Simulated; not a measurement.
Molecular dynamics of AlH3 (part 1 of 4)

The run: molecular dynamics of AlH3. Method and program: RKS r2SCANh-D4/def2-SVP.

It belongs to a series of runs on one base structure; here: dynamics from the last frame of an earlier run. Figures and captions count atoms from 1; the log counts them from 0 in places.

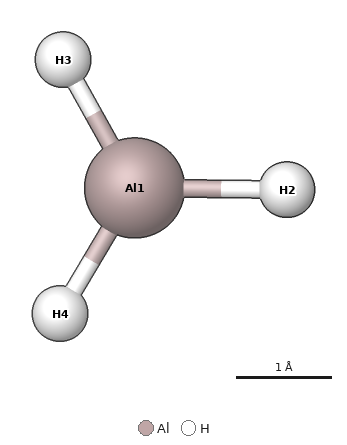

**Figure 1.** The starting structure (ball-and-stick view, seen on its broad side; atoms are numbered from 1 in the order of the input). Sticks mark near contacts.

**Summary**

| quantity | value |
| --- | --- |
| outcome | finished |
| mean temperature over the second half | 184 K |
| trajectory | 250 steps, 125 fs |
| ensemble | nvt_langevin |
| temperature in the input | 300.0 K |
| time step | 0.5 fs |
| potential energy (last step) | −6641.7267 eV |
| mean-field energy (last step) | −6641.7199 eV |
| largest force (length of the vector) (last step) | 0.948 eV/Å |
| hardware | 1 thread of Arm Neoverse V2, 24 GiB of memory available, shared host |
| wall time | 2.5 min |
| peak memory | 0.083 GiB |

**Remarks**

So short a trajectory is not equilibrated. The logged temperature at the start can lie below the typed one, since it is counted over all degrees of freedom. The temperature stays far from the 300 K of the thermostat over the second half: the run isn't equilibrated.

**The input**
```yaml
crystal:
  periodic: [false, false, false]
  atoms:
    - { symbol: Al, position_ang: [-0.000452, -0.001765, -0.002346] }
    - { symbol: H, position_ang: [0.005985, -0.002755, 1.607291] }
    - { symbol: H, position_ang: [1.340093, 0.01658, -0.773072] }
    - { symbol: H, position_ang: [-1.333984, 0.033413, -0.771222] }
basis:
  gaussian: { orbitals: def2-SVP }
hamiltonian:
  xc: r2scanh
  dispersion: d4
md:
  timestep: 0.5
  n_steps: 250
  ensemble: nvt_langevin
  temperature: 300.0
  initial_velocities: maxwell_boltzmann
  seed: 233085
  friction: 0.001
```

Launch command:
```bash
dft run input.yaml --threads 1 --pin off --max-ram 2048MiB --backend cpu --events-out ev --progress --plain --runs-dir out
```

**Output**
```
Engine: dft, aarch64-unknown-linux-gnu
Functional definition: r2SCANh
  parameter a = 0.1
  parameter k0 = 0.174
  parameter k1 = 0.065
  parameter a1 = 4.9479
  exchange = (1 - a)*r2scan_x(k0 = k0, k1 = k1, a1 = a1) + a*exact_x
  correlation = r2scan_c
335 factors; integrals over basis functions are off by at most 2.9e-4 eV
mean field evaluation 1: about -6641.3331 eV, gradient 9.8e0 eV
mean field evaluation 2: about -6641.6982 eV, gradient 2.8e0 eV
mean field evaluation 4: about -6641.7285 eV, gradient 1.0e-2 eV
mean field evaluation 8: about -6641.7286 eV, gradient 3.7e-5 eV
mean field -6641.72861674 eV, -244.0790247400 hartree, gradient 3.6e-5 eV, S^2 0.000000; 0 other end points of the search recorded, 0 dependent functions left out
the calculation of the forces begins
reference -6641.72862596 eV, -244.0790250788 hartree; 8, 8 occupied and 25, 25 virtual orbitals, 335 factors
md step     0: t =     0.00 fs  T =   225.0 K  F+E_penalty+E_count = -6641.73546752 eV  E_kin = 0.116334 eV  (17 SCF iters)
these checks for a lower state are left out or cut short: starts, cluster_reference, orbital_swaps, neighbouring_geometries, increment
335 factors; integrals over basis functions are off by at most 2.8e-4 eV
mean field -6641.71944141 eV, -244.0786875526 hartree, gradient 2.7e-5 eV, S^2 0.000000; 0 other end points of the search recorded, 0 dependent functions left out
the calculation of the forces begins
reference -6641.71945063 eV, -244.0786878915 hartree; 8, 8 occupied and 25, 25 virtual orbitals, 335 factors
md step     1: t =     0.50 fs  T =   207.8 K  F+E_penalty+E_count = -6641.72629481 eV  E_kin = 0.107441 eV  (18 SCF iters)
[... from here on the SCF iterations and repeated set-up lines of each step are left out, up to the last step ...]
md step     2: t =     1.00 fs  T =   198.8 K  F+E_penalty+E_count = -6641.71681798 eV  E_kin = 0.102796 eV  (18 SCF iters)
md step     3: t =     1.50 fs  T =   179.9 K  F+E_penalty+E_count = -6641.70867374 eV  E_kin = 0.092998 eV  (18 SCF iters)
md step     4: t =     2.00 fs  T =   172.2 K  F+E_penalty+E_count = -6641.70312288 eV  E_kin = 0.089049 eV  (17 SCF iters)
md step     5: t =     2.50 fs  T =   173.5 K  F+E_penalty+E_count = -6641.70072735 eV  E_kin = 0.089729 eV  (17 SCF iters)
md step     6: t =     3.00 fs  T =   171.6 K  F+E_penalty+E_count = -6641.70173839 eV  E_kin = 0.088732 eV  (17 SCF iters)
md step     7: t =     3.50 fs  T =   178.7 K  F+E_penalty+E_count = -6641.70602357 eV  E_kin = 0.092398 eV  (19 SCF iters)
md step     8: t =     4.00 fs  T =   198.1 K  F+E_penalty+E_count = -6641.71271584 eV  E_kin = 0.102429 eV  (20 SCF iters)
md step     9: t =     4.50 fs  T =   211.1 K  F+E_penalty+E_count = -6641.72035938 eV  E_kin = 0.109171 eV  (19 SCF iters)
md step    10: t =     5.00 fs  T =   216.2 K  F+E_penalty+E_count = -6641.72786277 eV  E_kin = 0.111762 eV  (19 SCF iters)
md step    11: t =     5.50 fs  T =   222.7 K  F+E_penalty+E_count = -6641.73413420 eV  E_kin = 0.115133 eV  (19 SCF iters)
md step    12: t =     6.00 fs  T =   224.3 K  F+E_penalty+E_count = -6641.73823619 eV  E_kin = 0.115964 eV  (19 SCF iters)
md step    13: t =     6.50 fs  T =   227.4 K  F+E_penalty+E_count = -6641.73967177 eV  E_kin = 0.117586 eV  (18 SCF iters)
md step    14: t =     7.00 fs  T =   223.3 K  F+E_penalty+E_count = -6641.73793315 eV  E_kin = 0.115441 eV  (19 SCF iters)
md step    15: t =     7.50 fs  T =   219.8 K  F+E_penalty+E_count = -6641.73306145 eV  E_kin = 0.113661 eV  (19 SCF iters)
md step    16: t =     8.00 fs  T =   200.4 K  F+E_penalty+E_count = -6641.72548089 eV  E_kin = 0.103630 eV  (18 SCF iters)
md step    17: t =     8.50 fs  T =   178.6 K  F+E_penalty+E_count = -6641.71605409 eV  E_kin = 0.092348 eV  (18 SCF iters)
md step    18: t =     9.00 fs  T =   155.0 K  F+E_penalty+E_count = -6641.70583621 eV  E_kin = 0.080127 eV  (19 SCF iters)
md step    19: t =     9.50 fs  T =   136.1 K  F+E_penalty+E_count = -6641.69596090 eV  E_kin = 0.070353 eV  (18 SCF iters)
md step    20: t =    10.00 fs  T =   117.8 K  F+E_penalty+E_count = -6641.68748585 eV  E_kin = 0.060933 eV  (18 SCF iters)
md step    21: t =    10.50 fs  T =   106.4 K  F+E_penalty+E_count = -6641.68097374 eV  E_kin = 0.055013 eV  (18 SCF iters)
md step    22: t =    11.00 fs  T =   100.2 K  F+E_penalty+E_count = -6641.67720484 eV  E_kin = 0.051819 eV  (17 SCF iters)
md step    23: t =    11.50 fs  T =   102.0 K  F+E_penalty+E_count = -6641.67687864 eV  E_kin = 0.052727 eV  (16 SCF iters)
md step    24: t =    12.00 fs  T =   108.6 K  F+E_penalty+E_count = -6641.67972637 eV  E_kin = 0.056147 eV  (18 SCF iters)
md step    25: t =    12.50 fs  T =   122.8 K  F+E_penalty+E_count = -6641.68580343 eV  E_kin = 0.063476 eV  (18 SCF iters)
md step    26: t =    13.00 fs  T =   139.0 K  F+E_penalty+E_count = -6641.69456312 eV  E_kin = 0.071849 eV  (18 SCF iters)
md step    27: t =    13.50 fs  T =   156.0 K  F+E_penalty+E_count = -6641.70460907 eV  E_kin = 0.080640 eV  (18 SCF iters)
md step    28: t =    14.00 fs  T =   176.6 K  F+E_penalty+E_count = -6641.71497833 eV  E_kin = 0.091310 eV  (20 SCF iters)
md step    29: t =    14.50 fs  T =   202.3 K  F+E_penalty+E_count = -6641.72465091 eV  E_kin = 0.104575 eV  (20 SCF iters)
md step    30: t =    15.00 fs  T =   220.3 K  F+E_penalty+E_count = -6641.73225739 eV  E_kin = 0.113905 eV  (20 SCF iters)
md step    31: t =    15.50 fs  T =   233.3 K  F+E_penalty+E_count = -6641.73696478 eV  E_kin = 0.120600 eV  (19 SCF iters)
md step    32: t =    16.00 fs  T =   235.2 K  F+E_penalty+E_count = -6641.73831884 eV  E_kin = 0.121612 eV  (19 SCF iters)
md step    33: t =    16.50 fs  T =   235.6 K  F+E_penalty+E_count = -6641.73595434 eV  E_kin = 0.121818 eV  (19 SCF iters)
md step    34: t =    17.00 fs  T =   215.5 K  F+E_penalty+E_count = -6641.73017074 eV  E_kin = 0.111420 eV  (19 SCF iters)
md step    35: t =    17.50 fs  T =   196.6 K  F+E_penalty+E_count = -6641.72240088 eV  E_kin = 0.101647 eV  (19 SCF iters)
md step    36: t =    18.00 fs  T =   177.9 K  F+E_penalty+E_count = -6641.71405145 eV  E_kin = 0.091979 eV  (18 SCF iters)
md step    37: t =    18.50 fs  T =   157.5 K  F+E_penalty+E_count = -6641.70671700 eV  E_kin = 0.081421 eV  (18 SCF iters)
md step    38: t =    19.00 fs  T =   159.2 K  F+E_penalty+E_count = -6641.70174228 eV  E_kin = 0.082329 eV  (17 SCF iters)
md step    39: t =    19.50 fs  T =   150.5 K  F+E_penalty+E_count = -6641.69931821 eV  E_kin = 0.077802 eV  (18 SCF iters)
md step    40: t =    20.00 fs  T =   156.5 K  F+E_penalty+E_count = -6641.70009068 eV  E_kin = 0.080897 eV  (17 SCF iters)
md step    41: t =    20.50 fs  T =   161.5 K  F+E_penalty+E_count = -6641.70394667 eV  E_kin = 0.083506 eV  (18 SCF iters)
md step    42: t =    21.00 fs  T =   170.2 K  F+E_penalty+E_count = -6641.71006505 eV  E_kin = 0.087989 eV  (18 SCF iters)
md step    43: t =    21.50 fs  T =   184.2 K  F+E_penalty+E_count = -6641.71775597 eV  E_kin = 0.095228 eV  (18 SCF iters)
md step    44: t =    22.00 fs  T =   199.3 K  F+E_penalty+E_count = -6641.72592652 eV  E_kin = 0.103053 eV  (18 SCF iters)
md step    45: t =    22.50 fs  T =   216.8 K  F+E_penalty+E_count = -6641.73336492 eV  E_kin = 0.112078 eV  (18 SCF iters)
md step    46: t =    23.00 fs  T =   216.7 K  F+E_penalty+E_count = -6641.73883036 eV  E_kin = 0.112051 eV  (18 SCF iters)
md step    47: t =    23.50 fs  T =   221.4 K  F+E_penalty+E_count = -6641.74177134 eV  E_kin = 0.114451 eV  (18 SCF iters)
md step    48: t =    24.00 fs  T =   214.3 K  F+E_penalty+E_count = -6641.74166682 eV  E_kin = 0.110779 eV  (18 SCF iters)
md step    49: t =    24.50 fs  T =   211.0 K  F+E_penalty+E_count = -6641.73825456 eV  E_kin = 0.109119 eV  (18 SCF iters)
md step    50: t =    25.00 fs  T =   205.4 K  F+E_penalty+E_count = -6641.73198634 eV  E_kin = 0.106216 eV  (18 SCF iters)
md step    51: t =    25.50 fs  T =   181.8 K  F+E_penalty+E_count = -6641.72336882 eV  E_kin = 0.093998 eV  (18 SCF iters)
md step    52: t =    26.00 fs  T =   163.1 K  F+E_penalty+E_count = -6641.71337719 eV  E_kin = 0.084325 eV  (19 SCF iters)
md step    53: t =    26.50 fs  T =   139.7 K  F+E_penalty+E_count = -6641.70317536 eV  E_kin = 0.072250 eV  (19 SCF iters)
md step    54: t =    27.00 fs  T =   120.4 K  F+E_penalty+E_count = -6641.69376722 eV  E_kin = 0.062263 eV  (18 SCF iters)
md step    55: t =    27.50 fs  T =   105.2 K  F+E_penalty+E_count = -6641.68615964 eV  E_kin = 0.054392 eV  (18 SCF iters)
md step    56: t =    28.00 fs  T =    96.8 K  F+E_penalty+E_count = -6641.68114858 eV  E_kin = 0.050069 eV  (16 SCF iters)
md step    57: t =    28.50 fs  T =    96.6 K  F+E_penalty+E_count = -6641.67914580 eV  E_kin = 0.049965 eV  (17 SCF iters)
md step    58: t =    29.00 fs  T =   104.2 K  F+E_penalty+E_count = -6641.68046521 eV  E_kin = 0.053885 eV  (18 SCF iters)
md step    59: t =    29.50 fs  T =   115.9 K  F+E_penalty+E_count = -6641.68542429 eV  E_kin = 0.059944 eV  (18 SCF iters)
md step    60: t =    30.00 fs  T =   130.0 K  F+E_penalty+E_count = -6641.69336750 eV  E_kin = 0.067192 eV  (18 SCF iters)
md step    61: t =    30.50 fs  T =   148.0 K  F+E_penalty+E_count = -6641.70294219 eV  E_kin = 0.076516 eV  (19 SCF iters)
md step    62: t =    31.00 fs  T =   164.3 K  F+E_penalty+E_count = -6641.71293706 eV  E_kin = 0.084941 eV  (19 SCF iters)
md step    63: t =    31.50 fs  T =   179.5 K  F+E_penalty+E_count = -6641.72196445 eV  E_kin = 0.092792 eV  (19 SCF iters)
md step    64: t =    32.00 fs  T =   191.5 K  F+E_penalty+E_count = -6641.72878151 eV  E_kin = 0.099023 eV  (19 SCF iters)
md step    65: t =    32.50 fs  T =   198.8 K  F+E_penalty+E_count = -6641.73254138 eV  E_kin = 0.102784 eV  (18 SCF iters)
md step    66: t =    33.00 fs  T =   200.3 K  F+E_penalty+E_count = -6641.73293918 eV  E_kin = 0.103544 eV  (18 SCF iters)
md step    67: t =    33.50 fs  T =   198.2 K  F+E_penalty+E_count = -6641.72984899 eV  E_kin = 0.102486 eV  (18 SCF iters)
md step    68: t =    34.00 fs  T =   173.7 K  F+E_penalty+E_count = -6641.72368800 eV  E_kin = 0.089788 eV  (18 SCF iters)
md step    69: t =    34.50 fs  T =   157.3 K  F+E_penalty+E_count = -6641.71574635 eV  E_kin = 0.081315 eV  (18 SCF iters)
md step    70: t =    35.00 fs  T =   136.7 K  F+E_penalty+E_count = -6641.70748515 eV  E_kin = 0.070687 eV  (18 SCF iters)
md step    71: t =    35.50 fs  T =   116.9 K  F+E_penalty+E_count = -6641.70048845 eV  E_kin = 0.060422 eV  (18 SCF iters)
md step    72: t =    36.00 fs  T =   110.8 K  F+E_penalty+E_count = -6641.69579133 eV  E_kin = 0.057268 eV  (18 SCF iters)
md step    73: t =    36.50 fs  T =   111.6 K  F+E_penalty+E_count = -6641.69400720 eV  E_kin = 0.057679 eV  (18 SCF iters)
md step    74: t =    37.00 fs  T =   118.4 K  F+E_penalty+E_count = -6641.69565088 eV  E_kin = 0.061234 eV  (17 SCF iters)
md step    75: t =    37.50 fs  T =   130.2 K  F+E_penalty+E_count = -6641.70080485 eV  E_kin = 0.067318 eV  (17 SCF iters)
md step    76: t =    38.00 fs  T =   143.8 K  F+E_penalty+E_count = -6641.70837274 eV  E_kin = 0.074373 eV  (18 SCF iters)
md step    77: t =    38.50 fs  T =   158.1 K  F+E_penalty+E_count = -6641.71695175 eV  E_kin = 0.081759 eV  (18 SCF iters)
md step    78: t =    39.00 fs  T =   181.5 K  F+E_penalty+E_count = -6641.72581947 eV  E_kin = 0.093839 eV  (18 SCF iters)
md step    79: t =    39.50 fs  T =   195.6 K  F+E_penalty+E_count = -6641.73390529 eV  E_kin = 0.101157 eV  (18 SCF iters)
md step    80: t =    40.00 fs  T =   207.2 K  F+E_penalty+E_count = -6641.73994004 eV  E_kin = 0.107125 eV  (18 SCF iters)
md step    81: t =    40.50 fs  T =   219.1 K  F+E_penalty+E_count = -6641.74307071 eV  E_kin = 0.113271 eV  (18 SCF iters)
md step    82: t =    41.00 fs  T =   216.5 K  F+E_penalty+E_count = -6641.74301816 eV  E_kin = 0.111925 eV  (18 SCF iters)
md step    83: t =    41.50 fs  T =   206.0 K  F+E_penalty+E_count = -6641.74010551 eV  E_kin = 0.106520 eV  (18 SCF iters)
md step    84: t =    42.00 fs  T =   193.6 K  F+E_penalty+E_count = -6641.73476434 eV  E_kin = 0.100124 eV  (18 SCF iters)
md step    85: t =    42.50 fs  T =   169.5 K  F+E_penalty+E_count = -6641.72781240 eV  E_kin = 0.087621 eV  (18 SCF iters)
md step    86: t =    43.00 fs  T =   157.8 K  F+E_penalty+E_count = -6641.72016091 eV  E_kin = 0.081574 eV  (19 SCF iters)
md step    87: t =    43.50 fs  T =   143.3 K  F+E_penalty+E_count = -6641.71233886 eV  E_kin = 0.074071 eV  (19 SCF iters)
md step    88: t =    44.00 fs  T =   134.3 K  F+E_penalty+E_count = -6641.70500904 eV  E_kin = 0.069453 eV  (18 SCF iters)
md step    89: t =    44.50 fs  T =   120.3 K  F+E_penalty+E_count = -6641.69879915 eV  E_kin = 0.062193 eV  (18 SCF iters)
md step    90: t =    45.00 fs  T =   111.5 K  F+E_penalty+E_count = -6641.69447513 eV  E_kin = 0.057648 eV  (18 SCF iters)
md step    91: t =    45.50 fs  T =   109.6 K  F+E_penalty+E_count = -6641.69277115 eV  E_kin = 0.056680 eV  (18 SCF iters)
md step    92: t =    46.00 fs  T =   111.1 K  F+E_penalty+E_count = -6641.69394494 eV  E_kin = 0.057466 eV  (17 SCF iters)
md step    93: t =    46.50 fs  T =   118.2 K  F+E_penalty+E_count = -6641.69779120 eV  E_kin = 0.061089 eV  (17 SCF iters)
md step    94: t =    47.00 fs  T =   127.3 K  F+E_penalty+E_count = -6641.70364864 eV  E_kin = 0.065798 eV  (17 SCF iters)
md step    95: t =    47.50 fs  T =   144.0 K  F+E_penalty+E_count = -6641.71077633 eV  E_kin = 0.074473 eV  (20 SCF iters)
md step    96: t =    48.00 fs  T =   162.9 K  F+E_penalty+E_count = -6641.71851972 eV  E_kin = 0.084246 eV  (20 SCF iters)
md step    97: t =    48.50 fs  T =   172.5 K  F+E_penalty+E_count = -6641.72575988 eV  E_kin = 0.089184 eV  (20 SCF iters)
md step    98: t =    49.00 fs  T =   182.5 K  F+E_penalty+E_count = -6641.73140895 eV  E_kin = 0.094377 eV  (20 SCF iters)
md step    99: t =    49.50 fs  T =   185.7 K  F+E_penalty+E_count = -6641.73475885 eV  E_kin = 0.095991 eV  (19 SCF iters)
md step   100: t =    50.00 fs  T =   189.7 K  F+E_penalty+E_count = -6641.73542727 eV  E_kin = 0.098081 eV  (18 SCF iters)
md step   101: t =    50.50 fs  T =   185.1 K  F+E_penalty+E_count = -6641.73322982 eV  E_kin = 0.095696 eV  (19 SCF iters)
md step   102: t =    51.00 fs  T =   173.7 K  F+E_penalty+E_count = -6641.72819072 eV  E_kin = 0.089812 eV  (19 SCF iters)
md step   103: t =    51.50 fs  T =   163.9 K  F+E_penalty+E_count = -6641.72071768 eV  E_kin = 0.084763 eV  (19 SCF iters)
md step   104: t =    52.00 fs  T =   147.7 K  F+E_penalty+E_count = -6641.71175766 eV  E_kin = 0.076376 eV  (19 SCF iters)
md step   105: t =    52.50 fs  T =   139.0 K  F+E_penalty+E_count = -6641.70276780 eV  E_kin = 0.071871 eV  (19 SCF iters)
md step   106: t =    53.00 fs  T =   124.7 K  F+E_penalty+E_count = -6641.69559377 eV  E_kin = 0.064455 eV  (17 SCF iters)
md step   107: t =    53.50 fs  T =   119.7 K  F+E_penalty+E_count = -6641.69152492 eV  E_kin = 0.061883 eV  (17 SCF iters)
md step   108: t =    54.00 fs  T =   122.1 K  F+E_penalty+E_count = -6641.69107245 eV  E_kin = 0.063122 eV  (17 SCF iters)
md step   109: t =    54.50 fs  T =   125.8 K  F+E_penalty+E_count = -6641.69452876 eV  E_kin = 0.065039 eV  (17 SCF iters)
md step   110: t =    55.00 fs  T =   139.0 K  F+E_penalty+E_count = -6641.70126541 eV  E_kin = 0.071874 eV  (17 SCF iters)
md step   111: t =    55.50 fs  T =   160.9 K  F+E_penalty+E_count = -6641.71031666 eV  E_kin = 0.083213 eV  (20 SCF iters)
md step   112: t =    56.00 fs  T =   185.1 K  F+E_penalty+E_count = -6641.72061347 eV  E_kin = 0.095699 eV  (19 SCF iters)
md step   113: t =    56.50 fs  T =   199.0 K  F+E_penalty+E_count = -6641.73027206 eV  E_kin = 0.102870 eV  (19 SCF iters)
md step   114: t =    57.00 fs  T =   221.1 K  F+E_penalty+E_count = -6641.73808542 eV  E_kin = 0.114314 eV  (19 SCF iters)
md step   115: t =    57.50 fs  T =   223.0 K  F+E_penalty+E_count = -6641.74323994 eV  E_kin = 0.115315 eV  (19 SCF iters)
md step   116: t =    58.00 fs  T =   229.0 K  F+E_penalty+E_count = -6641.74545989 eV  E_kin = 0.118381 eV  (19 SCF iters)
md step   117: t =    58.50 fs  T =   226.6 K  F+E_penalty+E_count = -6641.74449527 eV  E_kin = 0.117141 eV  (18 SCF iters)
md step   118: t =    59.00 fs  T =   214.5 K  F+E_penalty+E_count = -6641.74052676 eV  E_kin = 0.110926 eV  (18 SCF iters)
md step   119: t =    59.50 fs  T =   206.5 K  F+E_penalty+E_count = -6641.73425629 eV  E_kin = 0.106782 eV  (18 SCF iters)
md step   120: t =    60.00 fs  T =   191.4 K  F+E_penalty+E_count = -6641.72634174 eV  E_kin = 0.098975 eV  (18 SCF iters)
md step   121: t =    60.50 fs  T =   184.0 K  F+E_penalty+E_count = -6641.71766947 eV  E_kin = 0.095161 eV  (18 SCF iters)
md step   122: t =    61.00 fs  T =   164.4 K  F+E_penalty+E_count = -6641.70901104 eV  E_kin = 0.085027 eV  (19 SCF iters)
md step   123: t =    61.50 fs  T =   152.1 K  F+E_penalty+E_count = -6641.70126877 eV  E_kin = 0.078668 eV  (18 SCF iters)
md step   124: t =    62.00 fs  T =   137.9 K  F+E_penalty+E_count = -6641.69531133 eV  E_kin = 0.071316 eV  (18 SCF iters)
md step   125: t =    62.50 fs  T =   135.3 K  F+E_penalty+E_count = -6641.69147569 eV  E_kin = 0.069978 eV  (18 SCF iters)
md step   126: t =    63.00 fs  T =   130.9 K  F+E_penalty+E_count = -6641.69002593 eV  E_kin = 0.067678 eV  (18 SCF iters)
md step   127: t =    63.50 fs  T =   137.9 K  F+E_penalty+E_count = -6641.69143470 eV  E_kin = 0.071313 eV  (18 SCF iters)
md step   128: t =    64.00 fs  T =   140.7 K  F+E_penalty+E_count = -6641.69568047 eV  E_kin = 0.072759 eV  (18 SCF iters)
md step   129: t =    64.50 fs  T =   144.0 K  F+E_penalty+E_count = -6641.70255057 eV  E_kin = 0.074462 eV  (18 SCF iters)
```
